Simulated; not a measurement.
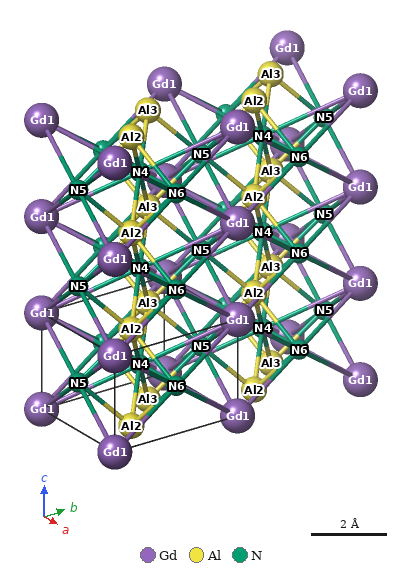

Solid GdAl2N3 (a generated structure, set up in P6/mmm) (coarse preliminary run), before the relaxation. Style: ball-and-stick. Shown: the cell of the calculation, repeated 1 × 2 × 3 with one cell outlined, slightly off an axis.

Computed with DFT PBE, scalar-relativistic, plane waves, PAW.

Input file:
```yaml
crystal:
  lattice:
    - [5.351096217, 0.0, 0.0]
    - [-2.6755481085, 4.634185262, 0.0]
    - [0.0, 0.0, 2.676523464]
  atoms:
    - { symbol: Gd, position: [0.0, 0.0, 0.0], spin: 7.53 }
    - { symbol: Al, position: [0.6666666667, 0.3333333333, 0.0] }
    - { symbol: Al, position: [0.3333333333, 0.6666666667, 0.0] }
    - { symbol: "N", position: [0.5, 0.5, 0.5] }
    - { symbol: "N", position: [0.5, 0.0, 0.5] }
    - { symbol: "N", position: [0.0, 0.5, 0.5] }
basis:
  ecutwfc: 420
kpoints:
  mp_grid: { grid: [6, 6, 6] }
hamiltonian:
  xc: pbe
scf:
  occupations: { method: gaussian, width: 0.1 }
  lower_state_search: "off"
output:
  forces: true
  stress: true
  eigenvalues: true
  populations: true
magnetization:
  spin_polarized: true
relax:
  adjacent_minimum: "off"
  f_tol: 0.04
  max_steps: 70
  cell: { stress_tol: 0.4 }
```

Run as
```bash
dft run input.yaml --threads 1 --pin off --max-ram 2560MiB --backend cpu --events-out ev --progress --plain --runs-dir out
```

### Where does the relaxation end?

Over 2 accepted moves (3 points after the start) the energy falls by 2.1 meV per atom. All forces vanish by symmetry, so only the cell relaxes. The pressure goes from −0.12 to 0.15 GPa. The SCF was repeated once at an unchanged geometry on a basis and grid sized afresh for the cell, which shifted the energy by 0.1 meV per atom at most. The atoms keep their places relative to the cell (all moves are under 0.005 Å). The volume changes by −0.5 %, with a = b 5.351 → 5.313 Å (−0.7 %), c 2.677 → 2.702 Å (+1.0 %). Among the contacts that change: Gd1–Gd1 2.677 → 2.702 Å, Gd1–Al2 3.089 → 3.067 Å, Gd1–N4 2.992 → 2.980 Å. The space group stays P6/mmm (No. 191).

Final geometry:

```xyz
6
Lattice="5.3129 0.0000 0.0000 -2.6564 4.6011 0.0000 0.0000 0.0000 2.7022" Properties=species:S:1:pos:R:3 pbc="T T T"
Gd    0.0000    0.0000    0.0000
Al    2.6564    1.5337    0.0000
Al    0.0000    3.0674    0.0000
N     1.3282    2.3005    1.3511
N     2.6564    0.0000    1.3511
N     3.9847    2.3005    1.3511
```

The end point in the same view:

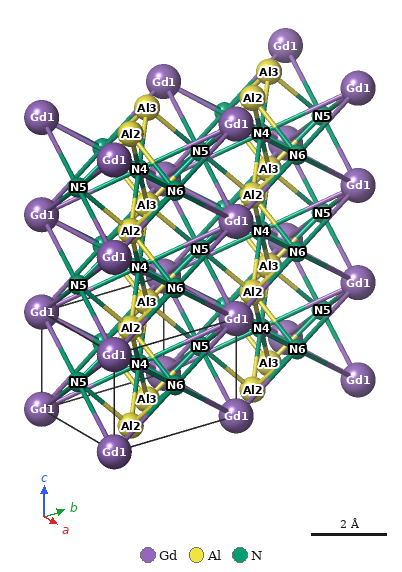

Limits of the set-up: the k-point mesh may be coarse for a cell with partly filled bands.

The PBE cell relaxation behind this (6 atoms in its input) needed 45 s on one thread of Arm Neoverse V1, with a peak memory of 0.39 GiB. The host was shared, so the time is rough. The program was a development build.
